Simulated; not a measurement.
# How many bands does the GW gap of HfS2/HfS2 (1T bilayer) need?

How do accuracy and time trade against each other in G0W0 on HfS2/HfS2 (1T bilayer)?

Main program and level: unnamed code; G0W0 on PBEsol, plane waves, PAW; PAW set soft_1.

### Step 1. The structure

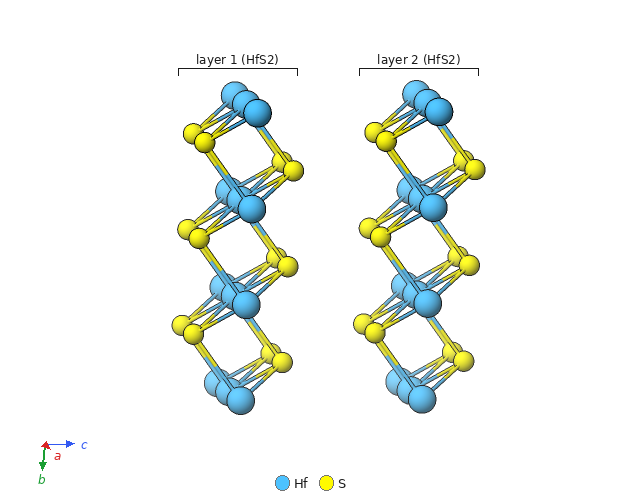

Start, viewed from the side, with the c axis across the page; hafnium blue, sulfur yellow. 2×3×1 cells are drawn. Some periodic images of atoms are drawn too.

The cell holds 6 atoms: 2 Hf and 4 S. Cell: a = 3.564 Å, b = 3.564 Å, c = 40.200 Å, α = 90.0°, β = 90.0°, γ = 120.0°. Regions: layer 1 (HfS2), 3 atoms (1 Hf and 2 S); layer 2 (HfS2), 3 atoms (1 Hf and 2 S). Vacuum lies along c.

The structure was relaxed with PBEsol-D3(BJ). The runs that relaxed it are not among those shown. Spin-orbit coupling is left out unless a step names it. The Coulomb interaction is cut off across the vacuum.

### Step 2. 263 empty bands, screening to 41 eV

G0W0 replaces the xc potential by the self-energy, built once from these orbitals. Only a window of levels is corrected, while the sums run over the empty bands that the input names. This step takes PAW set soft_1 files.

input.yaml reads:

```yaml
crystal:
  lattice:
    - [3.5640158242, 0.0, 0.0]
    - [-1.7820079121, 3.0865282433, 0.0]
    - [0.0, 0.0, 40.2]
  atoms:
    - { symbol: Hf, position: [0.0, 0.0, 0.4303632353] }
    - { symbol: S, position: [0.3333333333, 0.6666666667, 0.4665628858] }
    - { symbol: S, position: [0.6666666667, 0.3333333333, 0.3941438441] }
    - { symbol: Hf, position: [0.0, 0.0, 0.5696367647] }
    - { symbol: S, position: [0.3333333333, 0.6666666667, 0.6058561559] }
    - { symbol: S, position: [0.6666666667, 0.3333333333, 0.5334371142] }
  periodic: [true, true, false]
kpoints:
  mp_grid: { grid: [6, 6, 1] }
hamiltonian:
  xc: pbesol
  pseudopotentials: { kind: paw, paw: { folder: soft_1 }, xc_functional: pbe }
scf:
  occupations: { method: fixed }
gw:
  n_empty_bands: 263
  ecut_chi: 41
  qp_bands: [v2, c2]
  qp_kpoints: band_edges
  screening: { model: contour_deformation }
```

The run is started by

```sh
> dft run input.yaml --threads 8 --pin off --max-ram 17510MiB --backend cpu --events-out ev --progress --plain --runs-dir out
```

Numbers of over 12 decimals in the logs are rounded to 6 here.

The program printed:

```text
Engine: dft, aarch64-unknown-linux-gnu
Pseudopotentials: kind: paw
Pseudopotential: Hf, paw, valence charge 26, recommended cutoff 420 eV (normal), soft_1/Hf.paw
Pseudopotential: S, paw, valence charge 6, recommended cutoff 420 eV (normal), soft_1/S.paw
Functional definition: PBEsol
  exchange = pbesol_x
  correlation = pbesol_c
Crystal: 6 atoms, lattice volume = 442.218 Å³
Basis set: ecut = 420 eV, 8505 PW (Γ)
Bands: 46, of which v1, the nominal top of the filled ones, is band 38 counted from 1 (37 counted from 0)
Symmetry: 12 space group operations
Space group: P-3m1 (ITA 164), of the structure as read, at distance tolerance 7.6e-5 Å
k-points: 7 of 36
Non-local potential: Hf, projectors of the file, l = 0: 3, l = 1: 2, l = 2: 2, l = 3: 3
Non-local potential: S, projectors of the file, l = 0: 2, l = 1: 2, l = 2: 1
PAW form: soft (Blöchl's): semilocal exchange-correlation on the pseudo side does not see the compensation charge
PAW frozen core: Hf, regenerated for the run's functional, and the local potential with it (the file was generated under x = pbe(κ = 0.804, μ = 0.219515), c = pbe(β = 0.066725))
PAW frozen core: S, regenerated for the run's functional, and the local potential with it (the file was generated under x = pbe(κ = 0.804, μ = 0.219515), c = pbe(β = 0.066725))
PAW one-centre angular grid: Hf, 590 points (default); XC on 64 Gauss nodes
PAW one-centre angular grid: S, 110 points (default); XC on 64 Gauss nodes
Initial density: superposition of atomic densities (neutral atoms: chi_scale 0, normalization atom)
Initial wavefunctions: pseudopotential atomic-orbital guess
Functional: x = pbesol(κ = 0.804, μ = 0.123457), c = pbesol(β = 0.046)
SCF iter   1: F=—  HF=-34748.135151 eV  |F-HF|=—  |Δ(HF+E_count)|=         —  Δρ=2.69e-2  dr2=4.75e0  ethr=3.10e-3  ⟨swp⟩=7.0  Hψ=1596  notcnv=0  defer=39
preconditioner: auto → Resta (q_TF=auto, 2.034 Å⁻¹)  ε∞=2.4  [insulator: Δε(μ)=1.751 eV  Ē_g=11.573 eV  n_scr=26 (ndim 8)  ℏωp=13.7 eV  f_vac=0.701  ε∞_Penn≈2.4  vacuum switching on, ρ_ref=9.7e-3 e/Å³]
SCF iter   2: F=—  HF=-34746.714518 eV  |F-HF|=—  |Δ(HF+E_count)|=    1.42e0  Δρ=1.06e-2  dr2=5.57e-1  ethr=3.10e-3  ⟨swp⟩=4.1  Hψ=754  notcnv=0  defer=39
SCF iter   3: F=—  HF=-34746.605566 eV  |F-HF|=—  |Δ(HF+E_count)|=   1.09e-1  Δρ=5.17e-3  dr2=1.11e-1  ethr=7.33e-4  ⟨swp⟩=3.3  Hψ=734  notcnv=0  defer=40
SCF iter   4: F=—  HF=-34746.598250 eV  |F-HF|=—  |Δ(HF+E_count)|=   7.32e-3  Δρ=2.35e-3  dr2=1.50e-2  ethr=1.46e-4  ⟨swp⟩=3.4  Hψ=716  notcnv=0  defer=42
SCF iter   5: F=—  HF=-34746.599935 eV  |F-HF|=—  |Δ(HF+E_count)|=   1.69e-3  Δρ=5.27e-4  dr2=1.38e-3  ethr=1.98e-5  ⟨swp⟩=3.4  Hψ=731  notcnv=0  defer=42
SCF iter   6: F=—  HF=-34746.598819 eV  |F-HF|=—  |Δ(HF+E_count)|=   1.12e-3  Δρ=1.68e-4  dr2=2.16e-4  ethr=1.81e-6  ⟨swp⟩=2.9  Hψ=727  notcnv=0  defer=42
SCF iter   7: F=—  HF=-34746.598797 eV  |F-HF|=—  |Δ(HF+E_count)|=   2.27e-5  Δρ=6.74e-5  dr2=3.88e-5  ethr=2.85e-7  ⟨swp⟩=3.0  Hψ=577  notcnv=0  defer=40
SCF iter   8: F=—  HF=-34746.598819 eV  |F-HF|=—  |Δ(HF+E_count)|=   2.27e-5  Δρ=4.91e-5  dr2=7.44e-5  ethr=5.11e-8  ⟨swp⟩=3.3  Hψ=724  notcnv=0  defer=40
SCF iter   9: F=—  HF=-34746.598817 eV  |F-HF|=—  |Δ(HF+E_count)|=   2.61e-6  Δρ=2.22e-5  dr2=1.53e-5  ethr=5.11e-8  ⟨swp⟩=2.3  Hψ=400  notcnv=0  defer=40
SCF iter  10: F=—  HF=-34746.598816 eV  |F-HF|=—  |Δ(HF+E_count)|=   3.62e-7  Δρ=6.60e-6  dr2=7.51e-7  ethr=2.01e-8  ⟨swp⟩=2.7  Hψ=419  notcnv=0  defer=40
SCF iter  11: F=-34746.598816 eV  HF=-34746.598816 eV  |F-HF|=1.88e-8  |Δ(HF+E_count)|=   1.02e-8  Δρ=1.19e-6  dr2=1.26e-8  ethr=1.32e-10  ⟨swp⟩=22.4  Hψ=2383  notcnv=0
SCF 1 converged in 11 iterations: F = -34746.598816 eV  dr2 = 1.26e-8
  greatest PAW one-centre occupation: 0.998 electrons in one spin orbital (limit 2), on the Hf atom at site 3 (counted from 0), in its partial waves of l = 0
NSCF: frozen V_eff on 7 k-points
G₀W₀ screening: q 1/7
[... further progress lines ...]
SCF converged after 11 iterations
Free energy (F): -34746.598816 eV
Harris-Foulkes:  -34746.598816 eV  (|F-HF|=1.88e-8)
Internal energy: -34746.598816 eV  (E = F + TS)
E sigma→0 (E₀):  -34746.598816 eV
Fermi energy:    -6.195418 eV
--- Per-component energies (eV) ---
  E_band       = -1573.438236
  E_kinetic    = 1236.577399
  E_local      = -333506.538651  (includes V_loc(G=0)·N_el)
  E_nonlocal   = 274.835577
  E_hartree    = 165713.260975
  E_xc         = -881.248339
  E_vxc        = -839.515348  (∫ρ·V_xc dr)
  E_paw        = -17523.453111  (= ΣΔE_a)
  E_vpaw       = -165.294668  (= ΣTr[D̂ρ^β])
  E_aug_tail   = 0.000176  (compensation charges beyond the density's cutoff)
  E_ewald      = 149937.217246
  E_core_change = 2.749910  (= ΣΔE_core)
  E_smearing   = -0.000000  (= −TS)
  E_closure    = 0.000000  (closes the sum)
  Σ components = -34746.598816   (vs F -34746.598816, Δ=0.00e0)
--- Band table (eV; the first three rows and the last of 7) ---
  k-point 0: bands = [... 34 lower, -6.3241, -6.3241, -6.1954, -6.1954, -4.3167, -4.3167, -4.2758, -4.2758, ... 4 higher]
  k-point 1: bands = [... 34 lower, -7.1055, -6.9823, -6.8125, -6.4789, -4.4833, -4.4543, -3.4691, -3.4545, ... 4 higher]
  k-point 2: bands = [... 34 lower, -7.6122, -7.4480, -7.2471, -6.9919, -5.0813, -5.0080, -2.5284, -2.4497, ... 4 higher]
  k-point 6: bands = [... 34 lower, -8.4104, -8.1612, -8.1612, -7.9978, -3.5377, -3.4000, -2.8435, -2.8435, ... 4 higher]
--- G₀W₀: contour deformation, 7 samples at zero and on the imaginary axis and 1 off it, 36 q-points, 263 empty bands' worth ---
  eigenvalues of the whole cell's RPA ε∞ on this k-mesh (on a slab, of 1 + 4πα/V) = 1.2316, 4.7255, 4.7255; static W/v taken at q = 0 is 0.386458
  bands read: the sum over 301 bands ends inside a degenerate multiplet in 1 slot, whose members it reads at an even weight; the widest, k=6: bands 301 to 302 (counted from 1) at 1/2 each
  gw.qp_kpoints: band_edges: 4 of 7 stored k-points solved, in 1 pass; an edge of the gap read off the rows below is read off those points alone
    valence top: of the k-points left out ik 4 came nearest to being solved in a further pass, in band 38 (counted from 1, as in the quasiparticle table): it holds the edge there only if its correction is more favourable than any solved in that band by at least 0.688 eV; those differ by 0.107 eV
    conduction bottom: of the k-points left out ik 5 came nearest to being solved in a further pass, in band 39 (counted from 1, as in the quasiparticle table): it holds the edge there only if its correction is more favourable than any solved in that band by at least 0.948 eV; those differ by 0.172 eV
    ik  band        ε_KS         Σx   Σc(E_QP)       V_xc       Z   E_QP_lin       E_QP  E_QP is
     0    37     -6.1954   -18.7015     2.0989   -16.5087  0.7408    -6.2895    -6.2893  root
     0    38     -6.1954   -18.7015     2.0989   -16.5087  0.7408    -6.2895    -6.2893  root
     0    39     -4.3167   -10.8484    -4.2702   -16.1020  0.7421    -3.2951    -3.3333  root
     0    40     -4.3167   -10.8484    -4.2702   -16.1020  0.7421    -3.2951    -3.3333  root
     1    37     -6.8125   -18.1865     2.0202   -16.0662  0.7360    -6.9130    -6.9127  root
     1    38     -6.4789   -18.1126     2.2269   -15.7538  0.7328    -6.6112    -6.6107  root
     1    39     -4.4833   -10.5669    -4.0081   -15.4872  0.7438    -3.5400    -3.5712  root
     1    40     -4.4543   -10.5865    -4.0532   -15.5571  0.7422    -3.5047    -3.5369  root
     2    37     -7.2471   -18.4749     2.3888   -15.9130  0.7304    -7.4211    -7.4202  root
     2    38     -6.9919   -18.1868     2.4149   -15.6098  0.7261    -7.1548    -7.1540  root
     2    39     -5.0813   -10.2068    -3.7167   -14.7633  0.7478    -4.2175    -4.2415  root
     2    40     -5.0080   -10.3799    -3.6509   -14.8740  0.7468    -4.1403    -4.1649  root
     3    37     -7.3002   -18.1505     2.5175   -15.4360  0.7231    -7.4986    -7.4972  root
     3    38     -7.2236   -18.7458     2.5507   -15.9939  0.7308    -7.4260    -7.4247  root
     3    39     -5.2956   -10.3783    -3.5129   -14.7027  0.7477    -4.4627    -4.4842  root
     3    40     -5.2116   -10.5367    -3.4652   -14.8225  0.7467    -4.3684    -4.3910  root
```

Run time: 65 s. Hardware: 8 threads of Arm Neoverse V1, shared host; peak memory 3.2 GiB; 8 min of CPU time.

Numbers from this step:

```yaml
bands_summed: 301
plane_waves_in_the_screening_matrix: 239
q_points_in_the_mesh: 36
g0w0_gap_on_the_mesh: 1.805 eV
k_of_the_valence_top: 0, 0, 0
k_of_the_conduction_bottom: 0, -0.5, 0
starting_gap_on_the_mesh: 0.8998 eV
z_at_the_valence_top: 0.7408
z_at_the_conduction_bottom: 0.7477
least_direct_g0w0_gap_on_the_computed_points: 2.912 eV
```

The gap on the mesh goes from 0.90 eV to 1.81 eV, a correction of +0.91 eV. Between the two edge states, bare exchange in place of the xc potential would open the gap by 6.52 eV, and correlation takes back 5.61 eV.

### Step 3. 652 empty bands, screening to 75 eV

Bands and screening cutoff are moved together, since each hides the error of the other.

Changes to input.yaml since step 2:

```diff
@@ -20,5 +20,6 @@
   occupations: { method: fixed }
+  convergence: { dr2_threshold: 1.0e-10 }
 gw:
-  n_empty_bands: 263
-  ecut_chi: 41
+  n_empty_bands: 652
+  ecut_chi: 75.0
   qp_bands: [v2, c2]
```

The program printed:

```text
[...]
Crystal: 6 atoms, lattice volume = 442.218 Å³
Basis set: ecut = 420 eV, 8505 PW (Γ)
Bands: 46, of which v1, the nominal top of the filled ones, is band 38 counted from 1 (37 counted from 0)
[... 1 set-up line as in the run before ...]
[...]
k-points: 7 of 36
[...]
SCF iter   1: F=—  HF=-34748.135151 eV  |F-HF|=—  |Δ(HF+E_count)|=         —  Δρ=2.69e-2  dr2=4.75e0  ethr=3.10e-3  ⟨swp⟩=7.0  Hψ=1596  notcnv=0  defer=39
[...]
SCF iter  14: F=-34746.598816 eV  HF=-34746.598816 eV  |F-HF|=2.91e-11  |Δ(HF+E_count)|=  2.91e-11  Δρ=5.64e-8  dr2=1.88e-11  ethr=1.00e-12  ⟨swp⟩=22.6  Hψ=2332  notcnv=0
SCF 1 converged in 14 iterations: F = -34746.598816 eV  dr2 = 1.88e-11
[...]
NSCF: frozen V_eff on 7 k-points
G₀W₀ screening: q 1/7
[... further progress lines ...]
SCF converged after 14 iterations
Free energy (F): -34746.598816 eV
[...]
Internal energy: -34746.598816 eV  (E = F + TS)
E sigma→0 (E₀):  -34746.598816 eV
Fermi energy:    -6.195290 eV
[...]
--- Band table (eV; the first three rows and the last of 7) ---
  k-point 0: bands = [... 34 lower, -6.3240, -6.3240, -6.1953, -6.1953, -4.3166, -4.3166, -4.2757, -4.2757, ... 4 higher]
  k-point 1: bands = [... 34 lower, -7.1053, -6.9822, -6.8124, -6.4787, -4.4832, -4.4541, -3.4690, -3.4544, ... 4 higher]
  k-point 2: bands = [... 34 lower, -7.6121, -7.4479, -7.2470, -6.9918, -5.0812, -5.0079, -2.5283, -2.4496, ... 4 higher]
  k-point 6: bands = [... 34 lower, -8.4103, -8.1611, -8.1611, -7.9977, -3.5376, -3.3999, -2.8433, -2.8433, ... 4 higher]
[...]
0    37     -6.1953   -18.7015     1.7967   -16.5087  0.7323    -6.5957    -6.5913  root
     0    38     -6.1953   -18.7015     1.7967   -16.5087  0.7323    -6.5957    -6.5913  root
     0    39     -4.3166   -10.8485    -4.5148   -16.1020  0.7362    -3.5581    -3.5779  root
     0    40     -4.3166   -10.8485    -4.5148   -16.1020  0.7362    -3.5581    -3.5779  root
     1    37     -6.8124   -18.1865     1.7409   -16.0662  0.7284    -7.1963    -7.1919  root
     1    38     -6.4787   -18.1126     1.9512   -15.7538  0.7242    -6.8914    -6.8863  root
     1    39     -4.4832   -10.5669    -4.2445   -15.4872  0.7380    -3.7915    -3.8074  root
     1    40     -4.4541   -10.5865    -4.2908   -15.5571  0.7364    -3.7579    -3.7744  root
[...]
3    37     -7.3001   -18.1505     2.2638   -15.4360  0.7148    -7.7584    -7.7507  root
     3    38     -7.2234   -18.7458     2.2779   -15.9939  0.7232    -7.7047    -7.6973  root
     3    39     -5.2955   -10.3783    -3.7338   -14.7027  0.7420    -4.6947    -4.7050  root
     3    40     -5.2115   -10.5368    -3.6919   -14.8225  0.7407    -4.6070    -4.6176  root
```

Run time: 5.1 min. Hardware: 8 threads; peak memory 8.6 GiB.

Numbers from this step:

```yaml
bands_summed: 690
plane_waves_in_the_screening_matrix: 711
q_points_in_the_mesh: 36
g0w0_gap_on_the_mesh: 1.886 eV
k_of_the_valence_top: 0, 0, 0
k_of_the_conduction_bottom: 0, -0.5, 0
starting_gap_on_the_mesh: 0.8998 eV
z_at_the_valence_top: 0.7323
z_at_the_conduction_bottom: 0.7420
least_direct_g0w0_gap_on_the_computed_points: 2.953 eV
```

Against the run with 6×6×1 mesh, 263 empty bands, screening to 41 eV, PAW set soft_1 files, the gap moves by +0.08 eV.

### Step 4. The runs together

Times are wall times on 8 threads of Arm Neoverse V1, shared host, good to a factor of about two.

```
 mesh           files            frequency  bands summed  cutoff (eV)  start (eV)  G0W0 (eV)     time  host memory (GiB)
6×6×1  PAW set soft_1  contour deformation           301           41       0.900      1.805     65 s                3.2
6×6×1  PAW set soft_1  contour deformation           690           75       0.900      1.886  5.1 min                8.6
```

The parts of the quasiparticle energy at the two band edges (eV; QP = start + Σx + Σc − Vxc):

```
      run               edge  start      Σx     Σc     Vxc     Z     QP
301 bands        valence top  -6.20  -18.70   2.10  -16.51  0.74  -6.29
301 bands  conduction bottom  -5.30  -10.38  -3.51  -14.70  0.75  -4.48
690 bands        valence top  -6.20  -18.70   1.80  -16.51  0.73  -6.59
690 bands  conduction bottom  -5.30  -10.38  -3.73  -14.70  0.74  -4.71
```

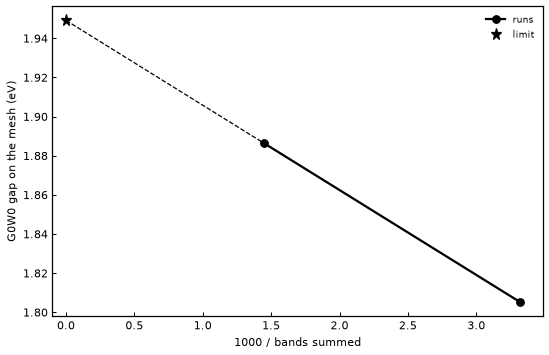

The gap against one over the number of bands; the dashed line carries the two highest rungs to the limit.

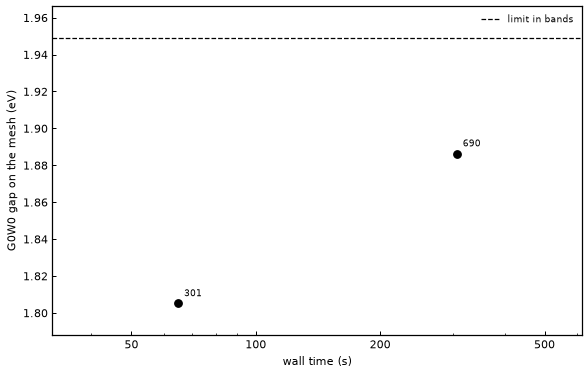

Result against wall time.

### Step 5. What came out

```yaml
301_bands_41_ev: 1.805 eV
690_bands_75_ev: 1.886 eV
estimated_limit_in_bands_and_cutoff: 1.95 eV
mesh_and_start: 6×6×1, PBEsol
```

**Reading.** A line in one over the bands through the two rungs gives 1.95 eV, +0.06 eV from the top rung; with two points alone it is an unchecked estimate. The rungs stand 0.14 eV (301 bands) and 0.06 eV (690 bands) from it. From 301 to 690 bands the gap moves by +0.08 eV while the time grows 4.7-fold. Σc changes by −0.30 eV at the valence top and −0.22 eV at the conduction bottom, so the levels themselves move more than the gap between them. The mesh in the plane is coarse for a sheet; gap and any exciton binding can still move on denser ones. The many-body steps are scalar-relativistic: spin-orbit coupling is not in them.

[Paths, hosts, dates, memory and timing lines, banners, echoed tables and standing remarks are left out of the program output.]

[Logs are printed without paths, hosts, clocks, repeated set-up lines and the standing remarks that a program may print on its own settings, such as how far it seeks lower states.]

[Runs of the session that timed out or met a known fault of the program may be left out.]

[Cells called generated may have been cut or substituted from an entry of the Crystallography Open Database or the Materials Project.]

[Hosts, paths, dates, database ids (printed as entryN), source tags and the programs' standing remarks are cut or masked in the printed files.]
